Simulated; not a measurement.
Run report: WHClF$_{4}$, geometry relaxation (part 1 of 2)

System: WHClF$_{4}$.
Method: RKS LDA/def2-SVP.

It belongs to a series of runs on one base structure; here: start relaxed. Figures and captions count atoms from 1; the log counts them from 0 in places.

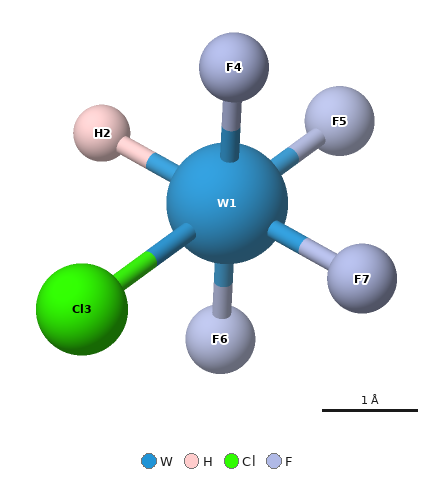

**Figure 1.** The structure as given in the input (ball-and-stick view, seen at a tilt; atoms are numbered from 1 in the order of the input). Sticks mark near contacts. Bond lengths as drawn: Cl–W 2.39 Å, F–W 1.85 Å and H–W 1.72 Å.

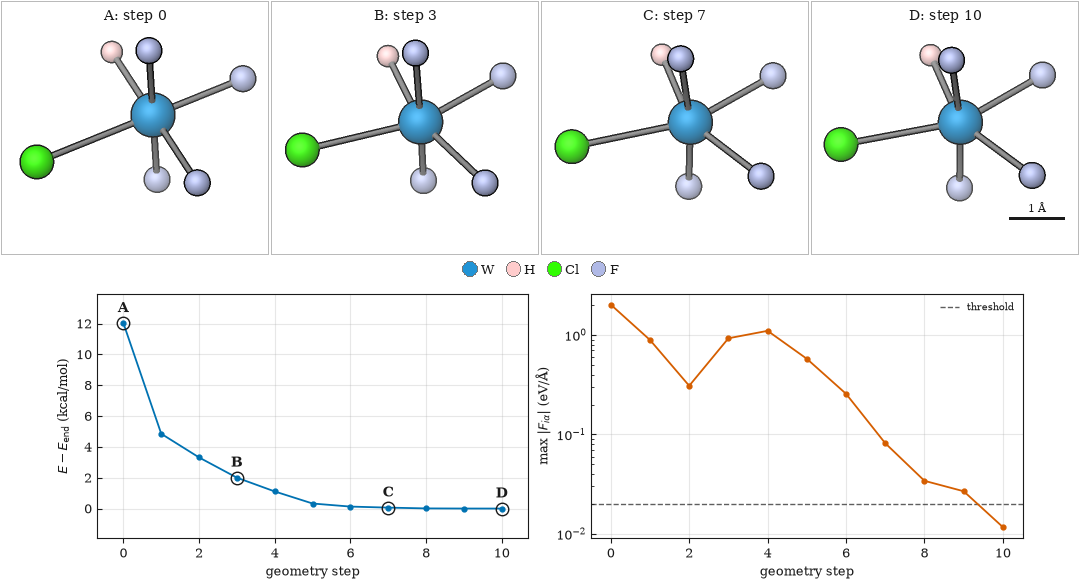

**Figure 2.** Frames of the relaxation (ball-and-stick view, seen at a tilt) above the curves, on which the letters mark them (the first geometry is step 0 here and step 1 in the log).

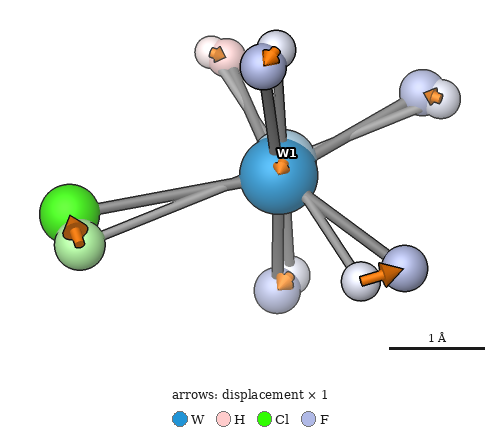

**Figure 3.** Start (faint) and end (solid) with the displacements as orange arrows, at true length (ball-and-stick view, seen at a tilt). The two geometries are laid on each other by the best rigid fit. Over 10 geometry steps the energy falls by 12.0 kcal/mol. The largest force component goes from 2 to 0.012 eV/Å. F7 moves most after the best rigid fit: 0.49 Å. Largest moves by element: F 0.49 Å, Cl 0.44 Å, H 0.18 Å, W 0.18 Å. Among the contacts that change: W1–Cl3 2.390 → 2.251 Å, W1–F7 1.850 → 1.875 Å, W1–F5 1.850 → 1.864 Å, W1–F4 1.850 → 1.836 Å. Among the angles that change: Cl3–W1–F7 90.0° → 123.2°, H2–W1–F7 180.0° → 153.5°, Cl3–W1–F5 180.0° → 156.3°. (Atoms are counted from 1 in the order of the input.)

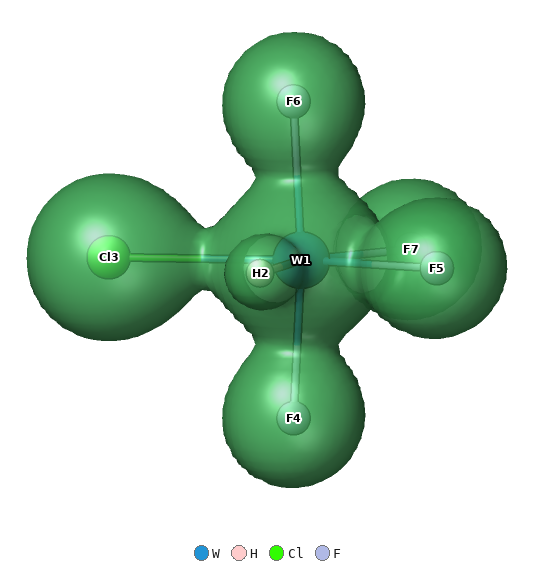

**Figure 4.** Isosurface of the total electron density at 0.6 e/Å³ (green), seen face on. At this value the surface is in one piece. On the grid the lowest density along these lines, outside the cores, is 1.1 e/Å³ (W–F, 1.84 Å), 0.76 e/Å³ (W–Cl, 2.25 Å) and 0.94 e/Å³ (W–H, 1.72 Å).

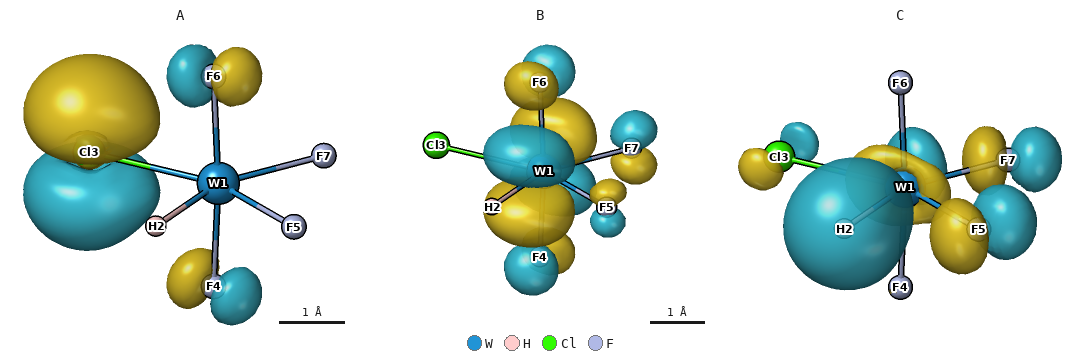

**Figure 5.** Three frontier orbitals at ±0.15 Å⁻³ᐟ² (yellow and cyan are the two phases). A is the HOMO−1 (−9.14 eV). C is the HOMO (−8.25 eV). By Hirshfeld shares it lies mainly on H2 (35 %), W1 (30 %), F5 (20 %) and F7 (10 %). B is the LUMO (−5.39 eV). It lies mainly on W1 (65 %), F4 (10 %) and F6 (10 %). The HOMO–LUMO gap is 2.86 eV between the orbital energies.

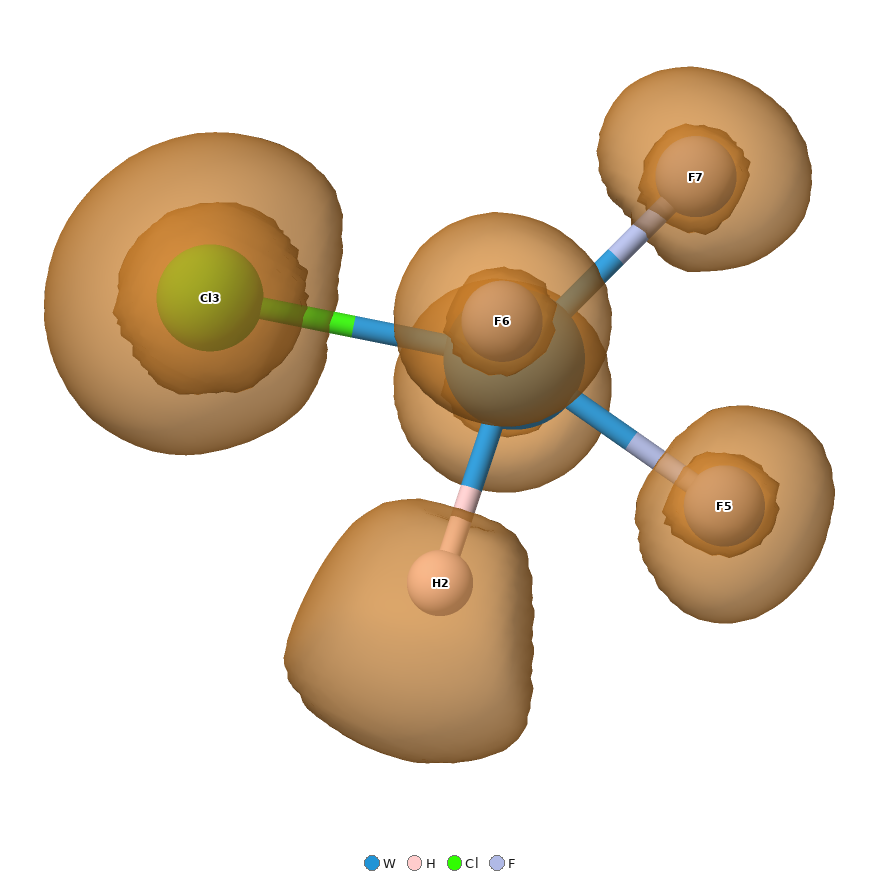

**Figure 6.** Isosurface of the ELF at 0.75 (orange), seen from the side. Only the valence region is drawn (cores and ρ < 0.01 e/Å³ removed). Values along some short contacts: W–F (1.84 Å): the ELF peaks at about 0.85 in the valence shell of F, 0.5 Å from its nucleus, and drops to about 0.25 between the two atoms. W–Cl (2.25 Å): the ELF peaks at about 0.85 in the valence shell of Cl, 0.8 Å from its nucleus, and is about 0.40 at the midpoint.

These pictures come from the run below.

## Input
```yaml
crystal:
  periodic: [false, false, false]
  atoms:
    - { symbol: W, position_ang: [0.0, 0.0, 0.0] }
    - { symbol: H, position_ang: [0.0, 0.0, 1.72] }
    - { symbol: Cl, position_ang: [2.39, 0.0, 0.0] }
    - { symbol: F, position_ang: [0.0, 1.85, 0.0] }
    - { symbol: F, position_ang: [-1.85, 0.0, 0.0] }
    - { symbol: F, position_ang: [0.0, -1.85, 0.0] }
    - { symbol: F, position_ang: [0.0, 0.0, -1.85] }
basis:
  gaussian: { orbitals: def2-SVP }
hamiltonian:
  xc: lda
relax:
  f_tol: 0.02
  max_steps: 40
output:
  orbitals: {}
```

Launch command:
```bash
dft run input.yaml --threads 2 --pin off --max-ram 3072MiB --backend cpu --events-out ev --progress --plain --runs-dir out
```

## Output
```
The last accepted step is kept in [file] (removed where the run ends without a failure and the disk answers)
Engine: dft, aarch64-unknown-linux-gnu
Functional definition: SPW92
  exchange = slater_x
  correlation = pw_c
1152 factors; their error is unknown
mean field evaluation 1: about -25104.0806 eV, gradient 6.9e1 eV
mean field evaluation 2: about -24958.8176 eV, gradient 2.9e2 eV
mean field evaluation 4: about -25111.0092 eV, gradient 3.0e1 eV
mean field evaluation 8: about -25112.8168 eV, gradient 6.6e-1 eV
mean field evaluation 16: about -25112.7497 eV, gradient 8.4e-4 eV
mean field -25112.74969487 eV, -922.8765292534 hartree, gradient 3.0e-5 eV, S^2 0.000000; 0 other end points of the search recorded, 0 dependent functions left out
the calculation of the forces begins
reference -25112.74976089 eV, -922.8765316797 hartree; 34, 34 occupied and 77, 77 virtual orbitals, 1152 factors
relax step   1: F+E_penalty+E_count = -25112.74969487 eV  Δ(F+E_penalty+E_count) = +0.000e0 eV  max|allowed force component| = 2.020e0 eV/Å  Δτ_max = 0.0000 Å  (34 SCF iters, accepted)
these checks for a lower state are left out or cut short: starts, cluster_reference, orbital_swaps, neighbouring_geometries, increment
1152 factors; their error is unknown
mean field evaluation 32: about -25113.0608 eV, gradient 8.1e-6 eV
mean field -25113.06082427 eV, -922.8879630478 hartree, gradient 8.1e-6 eV, S^2 0.000000; 0 other end points of the search recorded, 0 dependent functions left out
the calculation of the forces begins
reference -25113.06089053 eV, -922.8879654830 hartree; 34, 34 occupied and 77, 77 virtual orbitals, 1152 factors
relax step   2: F+E_penalty+E_count = -25113.06082427 eV  Δ(F+E_penalty+E_count) = -3.111e-1 eV  max|allowed force component| = 8.911e-1 eV/Å  Δτ_max = 0.1934 Å  (45 SCF iters, accepted)
these checks for a lower state are left out or cut short: starts, cluster_reference, orbital_swaps, neighbouring_geometries, increment
1152 factors; their error is unknown
mean field -25113.12742204 eV, -922.8904104707 hartree, gradient 9.1e-6 eV, S^2 0.000000; 0 other end points of the search recorded, 0 dependent functions left out
the calculation of the forces begins
reference -25113.12748827 eV, -922.8904129049 hartree; 34, 34 occupied and 77, 77 virtual orbitals, 1152 factors
relax step   3: F+E_penalty+E_count = -25113.12742204 eV  Δ(F+E_penalty+E_count) = -6.660e-2 eV  max|allowed force component| = 3.085e-1 eV/Å  Δτ_max = 0.1055 Å  (37 SCF iters, accepted)
these checks for a lower state are left out or cut short: starts, cluster_reference, orbital_swaps, neighbouring_geometries, increment
1152 factors; their error is unknown
mean field -25113.18435247 eV, -922.8925026257 hartree, gradient 1.0e-5 eV, S^2 0.000000; 0 other end points of the search recorded, 0 dependent functions left out
the calculation of the forces begins
reference -25113.18441859 eV, -922.8925050553 hartree; 34, 34 occupied and 77, 77 virtual orbitals, 1152 factors
relax step   4: F+E_penalty+E_count = -25113.18435247 eV  Δ(F+E_penalty+E_count) = -5.693e-2 eV  max|allowed force component| = 9.266e-1 eV/Å  Δτ_max = 0.1895 Å  (38 SCF iters, accepted)
these checks for a lower state are left out or cut short: starts, cluster_reference, orbital_swaps, neighbouring_geometries, increment
1152 factors; their error is unknown
mean field -25113.22306355 eV, -922.8939252314 hartree, gradient 1.4e-5 eV, S^2 0.000000; 0 other end points of the search recorded, 0 dependent functions left out
the calculation of the forces begins
reference -25113.22312946 eV, -922.8939276538 hartree; 34, 34 occupied and 77, 77 virtual orbitals, 1152 factors
relax step   5: F+E_penalty+E_count = -25113.22306355 eV  Δ(F+E_penalty+E_count) = -3.871e-2 eV  max|allowed force component| = 1.101e0 eV/Å  Δτ_max = 0.1190 Å  (39 SCF iters, accepted)
these checks for a lower state are left out or cut short: starts, cluster_reference, orbital_swaps, neighbouring_geometries, increment
1152 factors; their error is unknown
mean field evaluation 64: about -25113.2569 eV, gradient 1.7e-1 eV
mean field -25113.25697468 eV, -922.8951714426 hartree, gradient 1.4e-5 eV, S^2 0.000000; 0 other end points of the search recorded, 0 dependent functions left out
the calculation of the forces begins
reference -25113.25704055 eV, -922.8951738632 hartree; 34, 34 occupied and 77, 77 virtual orbitals, 1152 factors
relax step   6: F+E_penalty+E_count = -25113.25697468 eV  Δ(F+E_penalty+E_count) = -3.391e-2 eV  max|allowed force component| = 5.762e-1 eV/Å  Δτ_max = 0.0508 Å  (39 SCF iters, accepted)
these checks for a lower state are left out or cut short: starts, cluster_reference, orbital_swaps, neighbouring_geometries, increment
1152 factors; their error is unknown
mean field -25113.26561961 eV, -922.8954891380 hartree, gradient 1.1e-5 eV, S^2 0.000000; 0 other end points of the search recorded, 0 dependent functions left out
the calculation of the forces begins
reference -25113.26568533 eV, -922.8954915531 hartree; 34, 34 occupied and 77, 77 virtual orbitals, 1152 factors
```

Cost: a run of the LDA/def2-SVP relaxation behind this (7 atoms in its input) took 21 s of wall time on 2 threads of Intel Xeon Platinum 8259CL (Skylake/Cascade Lake), with a peak memory of 0.18 GiB. The host was shared with other jobs. The program was a development build.
